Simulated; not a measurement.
## Electronic structure of H$_{7}$NOSi$_{2}$···H$_{2}$O in real space

Input

```
crystal:
  periodic: [false, false, false]
  atoms:
    - { symbol: Si, position_ang: [-1.055375, -0.138016, -0.446837] }
    - { symbol: O, position_ang: [-0.808238, -2.497005, 1.501473] }
    - { symbol: H, position_ang: [-1.304751, -1.388059, -1.219719] }
    - { symbol: H, position_ang: [-1.967044, 0.117728, 0.711125] }
    - { symbol: "N", position_ang: [-1.275412, 1.192949, -1.531425] }
    - { symbol: H, position_ang: [0.073774, -2.244312, 1.17257] }
    - { symbol: O, position_ang: [0.566432, -0.266546, 0.18121] }
    - { symbol: Si, position_ang: [1.918796, 0.716792, 0.248532] }
    - { symbol: H, position_ang: [-0.930515, -1.859708, 2.229717] }
    - { symbol: H, position_ang: [-1.363254, 2.152092, -1.189566] }
    - { symbol: H, position_ang: [-0.899087, 1.174583, -2.481619] }
    - { symbol: H, position_ang: [1.97019, 1.666857, -0.919908] }
    - { symbol: H, position_ang: [1.931989, 1.529034, 1.51869] }
    - { symbol: H, position_ang: [3.142697, -0.15639, 0.225656] }
magnetization:
  spin_polarized: true
basis:
  gaussian: { orbitals: def2-SVP }
hamiltonian:
  xc: pbe
relax:
  f_tol: 0.03
  max_steps: 50
output:
  orbitals: {}
```

Launched as:

```sh
dft run input.yaml --threads 4 --pin off --max-ram 5120MiB --backend cpu --events-out ev --progress --plain --runs-dir out
```

The fields are those of the run's last geometry, not of the input's.

Level of theory: UKS PBE/def2-SVP.

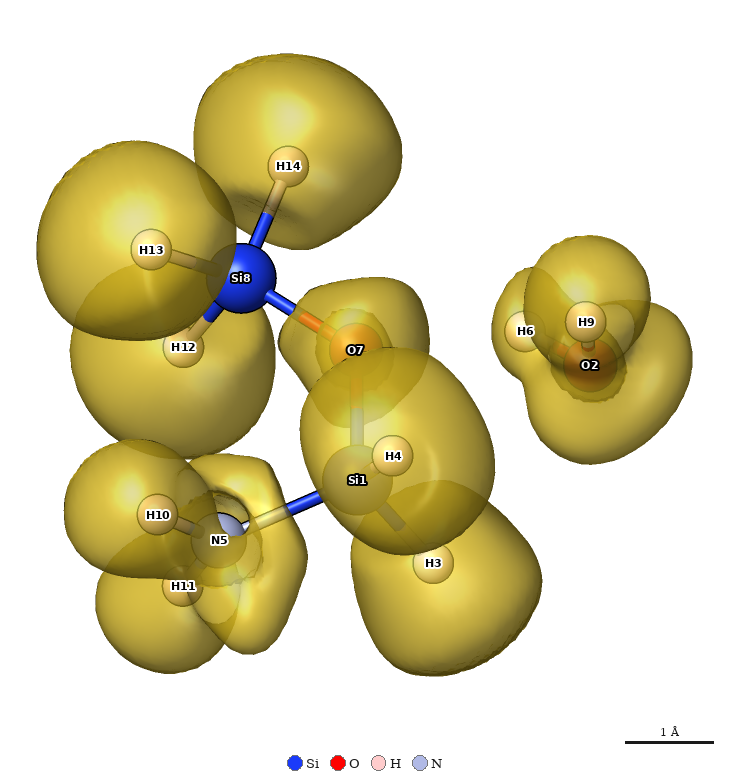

Figure 1. Isosurface of the electron localisation function at 0.75 (yellow), seen at a tilt. Only the valence region is drawn (cores and ρ < 0.01 e/Å³ removed).

> Identify the bonds, lone pairs and shells in this picture.

The ELF exceeds this value in five regions around hydrogen nuclei, one region wrapped around O (its lone pairs, merged into a ring or cap), one joined region spread over several atoms (H, N), in which their bonds and any lone pairs are merged and one joined region spread over several atoms (H, O), in which their bonds and any lone pairs are merged. Along the contacts the grid gives the following. O7···H6 (1.95 Å): the ELF dips to about 0.10 between them (a closed-shell contact with the geometry of a hydrogen bond). Si–O (1.69 Å): the ELF peaks at about 0.85 between the atoms: a shared but strongly polarised pair.

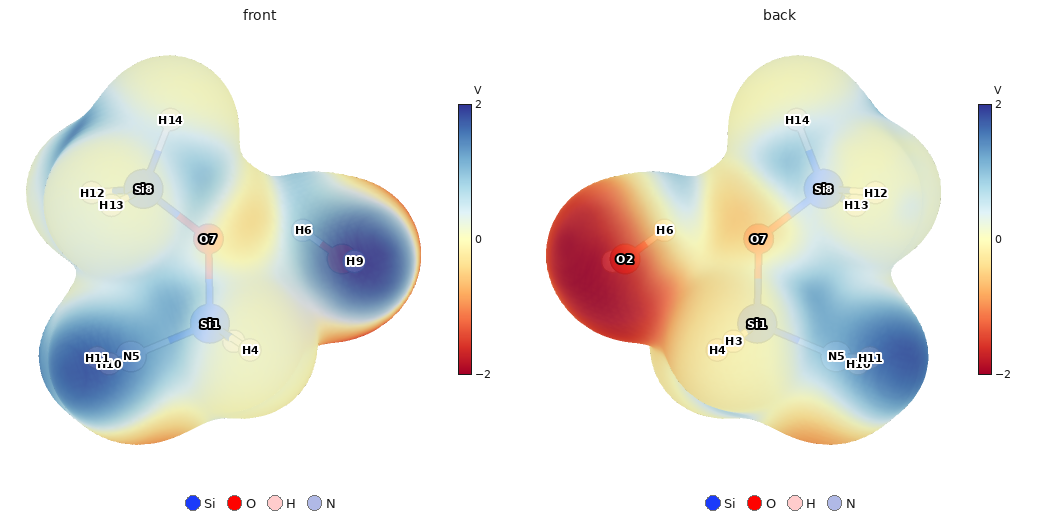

Figure 2. The electrostatic potential painted on the density surface at 0.002 e/bohr³, seen from the front and from behind; the colour scale runs from red (negative) to blue (positive).

> Which sites attract a positive test charge, and which a negative one?

A positive charge is drawn to the negative regions and a negative charge to the positive ones. The most negative region (about −1.9 V, or −44 kcal/mol for a unit charge) lies over O2, the most positive (about +1.8 V, or +42 kcal/mol for a unit charge) over H9, H10 and H11. O2 is a likely acceptor of a hydrogen bond.

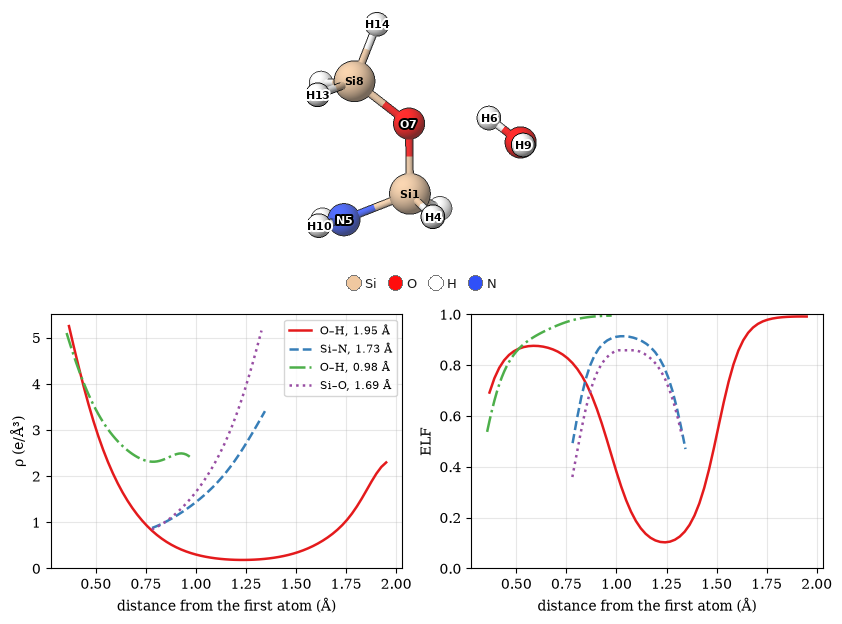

Figure 3. Total electron density and ELF along straight lines between neighbouring atoms. The curves leave out the atomic cores. The structure is drawn too.

> Compare the contacts.

O7···H6 (1.95 Å): the density falls to about 0.19 e/Å³ on the way; the ELF dips to about 0.10 between them; a closed-shell contact with the geometry of a hydrogen bond.
Si–N (1.73 Å): ρ at the midpoint is about 1.1 e/Å³; the ELF peaks at about 0.90 between the atoms (a polar covalent bond).
O–H (0.98 Å): ρ at the midpoint is about 3.5 e/Å³; the ELF climbs to about 1 towards the hydrogen, as it does in any bond to H; a covalent bond by its length.
Si–O (1.69 Å): ρ at the midpoint is about 1 e/Å³; the ELF peaks at about 0.85 between the atoms, as expected for a shared but strongly polarised pair.

Timing: the PBE/def2-SVP relaxation behind this (14 atoms in its input) needed 83 s of wall time on 4 threads of Arm Neoverse N1, with a peak memory of 0.2 GiB. The host was shared with other jobs. The program was a development build.
